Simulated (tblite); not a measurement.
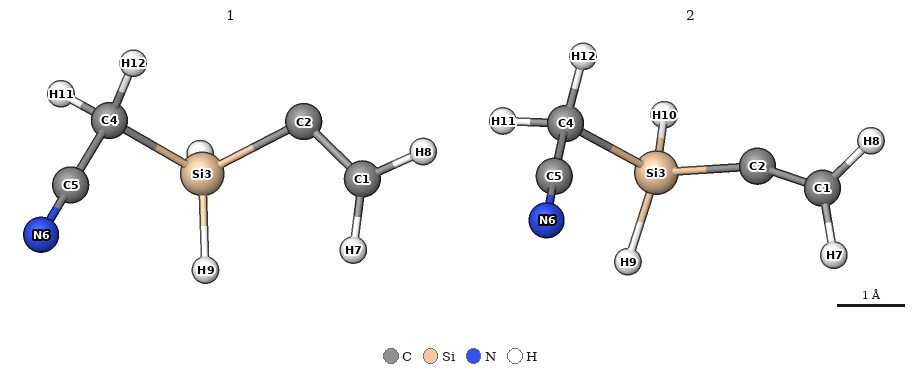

Two geometries of C$_{4}$H$_{6}$NSi (multiplicity 2), drawn at one scale. One is the start of a relaxation, the other its converged end. The picture is a ball-and-stick view, seen from a free direction.

Computed with tblite 0.8.0, GFN2-xTB geometry optimisation, gas phase. 

> Which of the two is the end point?

Structure 2 is the relaxed one. The energy falls by 14.9 kcal/mol in 102 geometry steps. The largest move after the best rigid fit is that of H9, 1.02 Å. By element the largest moves are H 1.02 Å, N 0.80 Å, C 0.68 Å, Si 0.33 Å. Near-neighbour distances that change, for instance: Si3–C4 1.852 → 1.925 Å, C4–C5 1.468 → 1.425 Å, C1–C2 1.332 → 1.290 Å, C2–Si3 1.861 → 1.825 Å. Among the angles between lasting bonds that change: C1–C2–Si3 114.1° → 161.4°, C4–Si3–H9 114.8° → 107.9°, H7–C1–H8 119.6° → 113.6°. Groups turn about Si3–C4 by about 50°. Cost: 0.55 s on 1 thread of Arm Neoverse V1 (shared host).
